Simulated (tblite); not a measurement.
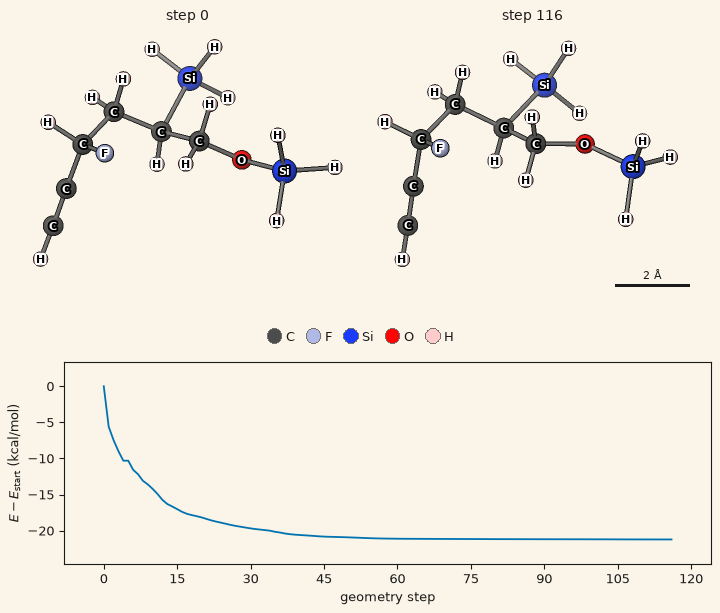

First and last geometry of a relaxation of C6H13FOSi2, with the history of the run. A ball-and-stick model, seen at a tilt.

Computed with GFN2-xTB geometry optimisation, gas phase in tblite. 

> What do the curves and the structures tell?

It converged. Over 116 geometry steps the energy falls by 21.2 kcal/mol. The atom that moves furthest after the best rigid fit is an H atom (0.93 Å). Largest moves by element: H 0.93 Å, O 0.56 Å, Si 0.32 Å, C 0.30 Å, F 0.29 Å. Some distances before and after: O–Si 2.992 → 2.627 Å, O–Si 1.700 → 1.623 Å, C–C 1.470 → 1.535 Å, C–C 1.484 → 1.524 Å. Among the angles between lasting bonds that change: C–O–Si 108.0° → 127.8°, O–Si–H 110.5° → 99.3°, C–C–Si 104.9° → 113.5°. Among other motions, groups turn about C–C by about 35°, O–Si by about 30°.

```
step  E − E(0), kcal/mol
   0                0.00
   1               -5.58
   2               -7.46
   3               -9.00
   4              -10.30
   5              -10.31
   6              -11.57
   7              -12.18
   8              -13.09
   9              -13.59
  10              -14.22
  16              -17.39
  21              -18.37
  27              -19.34
  32              -19.85
  38              -20.48
  43              -20.73
  49              -20.90
  55              -21.05
  60              -21.11
  66              -21.13
  71              -21.14
  77              -21.16
  83              -21.17
  88              -21.18
  94              -21.18
  99              -21.19
 105              -21.20
 110              -21.21
 116              -21.21
```

Timing: the GFN2-xTB geometry optimisation behind this (23 atoms in its input) took 2.2 s of wall time on one thread of Arm Neoverse N1, with a peak memory of 0.18 GiB. The host was shared with other jobs, which can slow a run.
